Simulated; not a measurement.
# KI (Fm-3m): how far a G0W0 gap depends on its settings

Aim: test how the G0W0 gap of KI (rocksalt) moves with the number of bands, the screening cutoff and the other choices.

Code: the unnamed code. G0W0, plane waves. Calculated at 0 K for a non-magnetic cell.

1 further run of the same task is left out (it didn't finish).

## Step 1: The system as given

The cell was relaxed beforehand with r2SCAN.

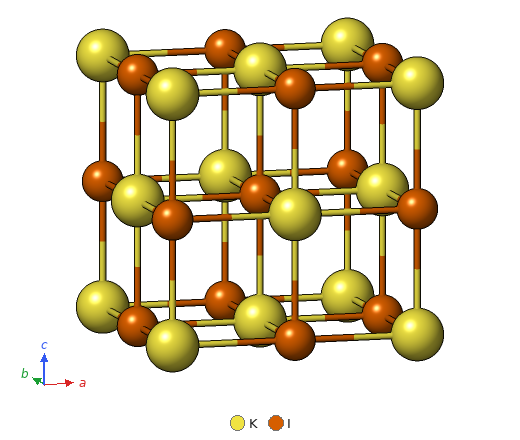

The structure, slightly off an axis: potassium yellow, iodine orange. The conventional cell is drawn.

As a file:

```cif
data_structure
_symmetry_space_group_name_H-M 'P 1'
_symmetry_Int_Tables_number 1
_cell_length_a 5.0124
_cell_length_b 5.0124
_cell_length_c 5.0124
_cell_angle_alpha 60.000
_cell_angle_beta 60.000
_cell_angle_gamma 60.000
_cell_volume 89.05
loop_
_atom_site_label
_atom_site_type_symbol
_atom_site_fract_x
_atom_site_fract_y
_atom_site_fract_z
_atom_site_occupancy
K1 K 0.00000 0.00000 0.00000 1
I1 I 0.50000 0.50000 0.50000 1
```

## Step 2: From HSE06, 90 empty bands, 110 eV

The input, input.yaml:

```yaml
crystal:
  lattice:
    - [0.0, 3.544284298, 3.544284298]
    - [3.544284298, 0.0, 3.544284298]
    - [3.544284298, 3.544284298, 0.0]
  atoms:
    - { symbol: K, position: [0.0, 0.0, 0.0] }
    - { symbol: I, position: [0.5, 0.5, 0.5] }
kpoints:
  mp_grid: { grid: [2, 2, 2] }
hamiltonian:
  xc: hse06
scf:
  occupations: { method: fixed }
gw:
  n_empty_bands: 90
  ecut_chi: 110
  qp_bands: [v1, c1]
  qp_kpoints: band_edges
  screening: { model: godby_needs }
```

Launch:

```console
> dft run input.yaml --threads 4 --pin off --max-ram 3686MiB --backend cpu --events-out ev --progress --plain --runs-dir out
```

Log:

```text
Warning: RAYON_NUM_THREADS=4 ignored (pool sized by the plan → 4); use --threads N
exact exchange: scf.exx.singularity resolves to wigner_seitz, which cuts the screened interaction at the faces of the exchange supercell's Wigner-Seitz cell, so that each pair interacts once, at the shortest of its separations (the periodic images that this leaves out come, for a point-like exchange hole, to about 0.014 eV on a filled level). The cut falls within the interaction's reach, and what an exchange supercell this small leaves in the energy, the band gaps and, where it is computed, the pressure is not bounded here. The exchange supercell (the smallest cell that an SCF of this deck is solved on times the 2×2×2 mesh of the exchange sum) has its nearest image at L = 10.02 Å, 2.08 times the interaction's range 1/ω = 4.81 Å. A denser mesh of the exchange sum (kpoints.mp_grid; where a k-mesh is refused, the cell repeated along its short axes), shrinks what is left. The k-mesh (kpoints.mp_grid) can leave an error of its own, as it does under a semilocal functional: two runs of this structure under PBE, one on that k-mesh and one on a denser one or on the cell repeated (per cell), show about how large it is in the energy; in a metal the hybrid's can be larger than they show. Converge the k-mesh under the hybrid itself. See scf.exx.q_mesh
Engine: dft, aarch64-unknown-linux-gnu
Pseudopotentials: kind: paw
Pseudopotential: K, paw, valence charge 9, recommended cutoff 420 eV (normal), K.paw
Pseudopotential: I, paw, valence charge 17, recommended cutoff 420 eV (normal), I.paw
Functional definition: HSE06
  parameter a = 0.25
  parameter omega = 0.11/bohr
  exchange = pbe_x - a*pbe_x_sr(omega) + a*exact_x_sr(omega)
  correlation = pbe_c
davidson cushion auto → on  (no smearing: the cushion is to keep the highest requested band from converging to the state above it; pin scf.eigensolver.cushion to override)
Crystal: 2 atoms, lattice volume = 89.046 Å³
Basis set: ecut = 420 eV, 1807 PW (Γ)
Bands: 17, of which v1, the nominal top of the filled ones, is band 13 counted from 1 (12 counted from 0)
Symmetry: 48 space group operations
Space group: Fm-3m (ITA 225), of the structure as read, at distance tolerance 4.5e-5 Å
k-points: 3 of 8
Non-local potential: K, projectors of the file, l = 0: 3, l = 1: 2, l = 2: 2
Non-local potential: I, projectors of the file, l = 0: 2, l = 1: 2, l = 2: 2, l = 3: 2
PAW form: soft (Blöchl's): semilocal exchange-correlation on the pseudo side does not see the compensation charge
PAW frozen core: K, regenerated for the run's functional, and the local potential with it (the file was generated under x = pbe(κ = 0.804, μ = 0.2195149727645171), c = pbe(β = 0.06672455060314922))
PAW frozen core: I, regenerated for the run's functional, and the local potential with it (the file was generated under x = pbe(κ = 0.804, μ = 0.2195149727645171), c = pbe(β = 0.06672455060314922))
PAW one-centre angular grid: K, 110 points (default); XC on 64 Gauss nodes
PAW one-centre angular grid: I, 590 points (default); XC on 96 Gauss nodes
Initial density: superposition of atomic densities (neutral atoms: chi_scale 0, normalization atom), corrected by the library's trained network
Initial wavefunctions: pseudopotential atomic-orbital guess
Functional: x = pbe(κ = 0.804, μ = 0.2195149727645171), c = pbe(β = 0.06672455060314922), warm-up for x = pbe(κ = 0.804, μ = 0.2195149727645171) + 0.25 (exact − pbe) at short range (hse, ω = 0.20786987370883472 Å⁻¹), c = pbe(β = 0.06672455060314922); HSE06 as pw.x's `hse` composes it (authors' and Libxc's form: `xc: wpbeh`)
SCF iter   1: F=—  HF=-9053.547029 eV  |F-HF|=—  |Δ(HF+E_count)|=         —  Δρ=1.46e-3  dr2=5.50e-3  ethr=1.77e-3  ⟨swp⟩=14.3  Hψ=265  notcnv=0
preconditioner: auto → none  [insulator: Δε(μ)=3.936 eV  Ē_g=13.906 eV  n_scr=14 (ndim 8)  ℏωp=14.7 eV  f_vac=0.141]
iter 2 solved again at ethr=1.13e-6 eV; its pass at ethr=2.12e-5 eV (dr2=2.93e-4 eV) is discarded
SCF iter   2: F=-9053.546685 eV  HF=-9053.546491 eV  |F-HF|=1.93e-4  |Δ(HF+E_count)|=   5.37e-4  Δρ=4.76e-4  dr2=2.90e-4  ethr=1.13e-6  ⟨swp⟩=4.0  Hψ=302  notcnv=0  defer=2
SCF 1 stopped early in 2 iterations: F = -9053.546685 eV  dr2 = 2.90e-4
Initial density: handed on by an earlier stage of this run
Initial wavefunctions: those handed on with the density
Functional: x = pbe(κ = 0.804, μ = 0.2195149727645171) + 0.25 (exact − pbe) at short range (hse, ω = 0.20786987370883472 Å⁻¹), c = pbe(β = 0.06672455060314922); HSE06 as pw.x's `hse` composes it (authors' and Libxc's form: `xc: wpbeh`)
Exchange kernel: α = 0.2500, screened, ω = 0.2079 Å⁻¹, Wigner–Seitz truncation, v(0) = 859.4277 eV·Å³, q-mesh 2×2×2, nearest image of the exchange supercell L = 10.02 Å, pair-density grid 18×18×18, without the augmentation charges, whose exchange is taken in its separable form by FFT convolution over the k-point mesh (sized by the pseudopotential files, 30×30×30 at the most), smooth part of the exact exchange by density-matrix convolution
Frozen-core exchange: fock
SCF iter   1: F=—  HF=-9059.292707 eV  |F-HF|=—  |Δ(HF+E_count)|=         —  Δρ=1.80e-3  dr2=3.20e-3  ethr=1.12e-5  ⟨swp⟩=8.3  Hψ=241  notcnv=0
preconditioner: auto → none  [insulator: Δε(μ)=4.945 eV  Ē_g=15.533 eV  n_scr=14 (ndim 8)  ℏωp=14.7 eV  f_vac=0.151]
SCF iter   2: F=—  HF=-9059.292523 eV  |F-HF|=—  |Δ(HF+E_count)|=   1.84e-4  Δρ=8.44e-4  dr2=6.48e-4  ethr=1.12e-5  ⟨swp⟩=3.3  Hψ=130  notcnv=0
SCF iter   3: F=—  HF=-9059.294753 eV  |F-HF|=—  |Δ(HF+E_count)|=   2.23e-3  Δρ=2.50e-4  dr2=6.75e-5  ethr=1.90e-6  ⟨swp⟩=5.0  Hψ=170  notcnv=0
SCF iter   4: F=—  HF=-9059.294755 eV  |F-HF|=—  |Δ(HF+E_count)|=   1.44e-6  Δρ=5.36e-5  dr2=3.09e-6  ethr=2.41e-7  ⟨swp⟩=4.0  Hψ=144  notcnv=0
SCF iter   5: F=-9059.294782 eV  HF=-9059.294782 eV  |F-HF|=8.71e-8  |Δ(HF+E_count)|=   2.70e-5  Δρ=2.82e-5  dr2=4.49e-7  ethr=4.56e-9  ⟨swp⟩=6.3  Hψ=191  notcnv=0  defer=5
SCF 2 stopped early in 5 iterations: F = -9059.294782 eV  dr2 = 4.49e-7
hybrid outer 1: dexx = +2.373e-3 eV, tail = 7.36e-6 eV
Exchange kernel: α = 0.2500, screened, ω = 0.2079 Å⁻¹, Wigner–Seitz truncation, v(0) = 859.4277 eV·Å³, q-mesh 2×2×2, nearest image of the exchange supercell L = 10.02 Å, pair-density grid 18×18×18, without the augmentation charges, whose exchange is taken in its separable form by FFT convolution over the k-point mesh (sized by the pseudopotential files, 30×30×30 at the most), smooth part of the exact exchange by density-matrix convolution
Frozen-core exchange: fock
SCF iter   1: F=—  HF=-9059.294777 eV  |F-HF|=—  |Δ(HF+E_count)|=         —  Δρ=2.82e-5  dr2=4.24e-7  ethr=1.42e-7  ⟨swp⟩=3.3  Hψ=129  notcnv=0
preconditioner: auto → none  [insulator: Δε(μ)=4.960 eV  Ē_g=15.547 eV  n_scr=14 (ndim 8)  ℏωp=14.7 eV  f_vac=0.169]
SCF iter   2: F=-9059.294776 eV  HF=-9059.294776 eV  |F-HF|=1.03e-8  |Δ(HF+E_count)|=   1.50e-7  Δρ=1.12e-5  dr2=4.34e-8  ethr=1.51e-9  ⟨swp⟩=4.7  Hψ=159  notcnv=0
SCF 3 converged in 2 iterations: F = -9059.294776 eV  dr2 = 4.34e-8
hybrid outer 2: dexx = +6.455e-8 eV, tail = 9.62e-8 eV, Δε = 2.11e-3 eV (about 3.24e-4 eV left of the loop's levels)
NSCF: frozen V_eff on 3 k-points
Exchange-term sweep: 0 of 3 (spin, k) points
Exchange-term sweep: 1 of 3 (spin, k) points
Exchange-term sweep: 2 of 3 (spin, k) points
Exchange-term sweep: 3 of 3 (spin, k) points
G₀W₀ screening: q 1/3
G₀W₀ screening: q 2/3
G₀W₀ screening: q 3/3
G₀W₀ self-energy: k 1/3
G₀W₀ self-energy: k 2/3
G₀W₀ self-energy: k 3/3
NSCF: frozen V_eff on 1 k-points
NSCF: frozen V_eff on 1 k-points
hybrid SCF converged: 2 outer / 7 inner (+2 warm-up), last move |dexx| = 6.46e-8 eV, tail = 9.62e-8 eV
Stability not checked: this state was not tested for a lower state beside it, because the functional holds exact exchange (a hybrid, or Hartree-Fock), whose exchange loop this test does not read (fock_operator; see scf.lower_state_search)
Free energy (F): -9059.294777 eV
Frozen-core exchange: fock
Harris-Foulkes:  -9059.294777 eV  (|F-HF|=1.03e-8)
Internal energy: -9059.294777 eV  (E = F + TS)
E sigma→0 (E₀):  -9059.294777 eV
Fermi energy:    1.529276 eV
--- Per-component energies (eV) ---
  E_band       = -575.239210
  E_kinetic    = 443.532680
  E_local      = -2843.473837  (includes V_loc(G=0)·N_el)
  E_nonlocal   = -77.583430
  E_hartree    = 1348.934780
  E_xc         = -211.581547
  E_vxc        = -234.210345  (∫ρ·V_xc dr)
  E_exx        = -74.391402  (= α·E_x^exact, valence–valence)
  E_paw        = -5582.517808  (= ΣΔE_a)
  E_vpaw       = -412.585800  (= ΣTr[D̂ρ^β])
  E_aug_tail   = 0.000007  (compensation charges beyond the density's cutoff)
  E_ewald      = -2061.715570
  E_core_change = -0.498648  (= ΣΔE_core)
  E_smearing   = -0.000000  (= −TS)
  E_closure    = 0.000000  (closes the sum)
  Σ components = -9059.294777   (vs F -9059.294777, Δ=-1.82e-12)
--- Band table (eV) ---
  k-point 0: bands = ["-43.3873", "-43.3873", "-43.3845", "-43.3845", "-43.3845", "-29.3800", "-11.5133", "-11.5133", "-11.5133", "-9.7826", "1.5293", "1.5293", "1.5293", "6.4893", "9.1469"]
  k-point 1: bands = ["-43.3873", "-43.3873", "-43.3845", "-43.3845", "-43.3845", "-29.3781", "-11.6594", "-11.5144", "-11.5144", "-9.4914", "0.1892", "1.1909", "1.1909", "8.0240", "10.3946"]
  k-point 2: bands = ["-43.3873", "-43.3872", "-43.3846", "-43.3846", "-43.3844", "-29.3773", "-11.5589", "-11.5319", "-11.5319", "-9.6268", "0.5036", "1.1498", "1.1498", "7.4704", "8.3243"]
  guard bands above this table: 2 of the run's 17 bands. The solve was not asked for them (output.publish_guard_bands: true or output.eigenvalues: true publishes all)
--- G₀W₀: ω_p = 20.0649 eV, 8 q-points, 90 empty bands' worth ---
  eigenvalues of the whole cell's RPA ε∞ on this k-mesh (on a slab, of 1 + 4πα/V) = 2.7270, 2.7270, 2.7270; static W/v taken at q = 0 is 0.366705
  GN-PPA: 194132/422869 pairs with Re ω̃² < 0 across q-mesh
  bands read: the sum over 103 bands ends inside a degenerate multiplet in 1 slot, whose members it reads at an even weight; the widest, k=0: bands 102 to 104 (counted from 1) at 2/3 each
  gw.qp_kpoints: band_edges: 3 of 3 stored k-points solved, in 1 pass; an edge of the gap read off the rows below is read off those points alone
    ik  band        ε_KS         Σx   Σc(E_QP)       V_xc       Z   E_QP_lin       E_QP  E_QP is
     0    13      1.5293   -17.5679     1.8094   -14.8864  0.8324     0.6524     0.6571  root
     0    14      6.4893    -3.8836    -3.0264    -7.3706  0.8617     6.9512     6.9499  root
     1    13      1.1909   -17.0254     1.8070   -14.3033  0.8323     0.2703     0.2758  root
     1    14      8.0240    -3.3242    -2.9315    -6.6882  0.8601     8.4577     8.4565  root
     2    13      1.1498   -17.1094     1.8129   -14.3624  0.8324     0.2099     0.2156  root
     2    14      7.4704    -2.8610    -2.8698    -6.2726  0.8618     8.0141     8.0122  root
```

Wall time 17 s (4 threads of Arm Neoverse N1, shared host); peak memory 0.51 GiB.

On its 2×2×2 mesh the gap goes from 4.96 eV (HSE06) to 6.29 eV, a shift of +1.33 eV, with 90 empty bands and a screening cutoff of 110 eV. The renormalisation factors Z of the two edge bands lie between 0.83 and 0.86.

(Continued in part 2 of 3.)
